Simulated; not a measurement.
The compound is KMnF3 (cubic perovskite) (Pm-3m).

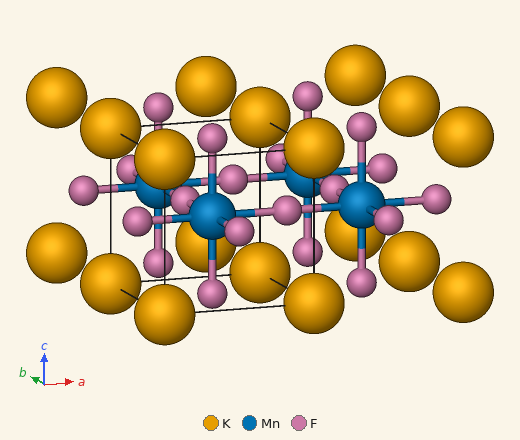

The structure (potassium orange, manganese blue, fluorine pink). 2×2×1 cells are drawn. Some periodic images of atoms are drawn too.

The structure was built from a prototype and need not be the compound's stable phase.

Symmetry: Pm-3m, No. 221, cubic system. Conventional cell: a = 3.869 Å, b = 3.869 Å, c = 3.869 Å, α = 90.00°, β = 90.00°, γ = 90.00°. Nearest to K lie 12 F at 2.74 Å. Nearest to Mn lie 6 F at 1.93 Å. Nearest to F lie 2 Mn at 1.93 Å and 4 K at 2.74 Å. Farther neighbours and most contacts between anions are not listed.

```xyz
5
Lattice="0.0000 -3.8687 0.0000 0.0000 0.0000 3.8687 -3.8687 0.0000 0.0000" Properties=species:S:1:pos:R:3 pbc="T T T"
K     0.0000    0.0000    0.0000
Mn   -1.9344   -1.9344    1.9344
F     0.0000   -1.9344    1.9344
F    -1.9344   -1.9344    0.0000
F    -1.9344    0.0000    1.9344
```

The structure was relaxed with LDA. The structure type comes from a generator and need not be one that this composition takes. The structure was generated from a model, not taken from a measurement. The runs that relaxed it are not among those shown. The program's search for lower electronic states was switched off, so nothing shows that the state found is the lowest. PAW set soft_2, made with PBE.

A constrained-RPA run (non-magnetic LDA; Mn d + anion p, bands v12 to c2, 4×4×4 mesh, medium accuracy) builds 14 functions on bands 13 eV wide, with 23.0 electrons in the window. The bare on-site interaction is 22.3 eV and the bare J 0.78 eV.

Estimate U, U′ and J.

On the Mn d shell, U = 10.00 eV (45 % of the bare value), U′ = 8.71 eV, J = 0.65 eV.

The parent state is non-magnetic and the interaction static (zero frequency); U depends on the window and the orbitals, so it belongs to this model alone. A window that holds the anion p bands defines a model with explicit ligands; its U belongs to that model and is not the U of DFT+U.

Run time: 2.4 min on 4 threads of Arm Neoverse V2, shared host (SCF and constrained RPA, LDA, KMnF3, 5 atoms, k-mesh 8×8×8, cutoff 420 eV, screening k-mesh 4×4×4).

[Paths, hosts, dates, memory and timing lines, banners, echoed tables and standing remarks are left out of the program output.]

[Logs are printed without paths, hosts, clocks, repeated set-up lines and the standing remarks that a program may print on its own settings, such as how far it seeks lower states.]

[Runs of the session that timed out or met a known fault of the program may be left out.]

[Hosts, paths, dates, database ids (printed as entryN), source tags and the programs' standing remarks are cut or masked in the printed files.]
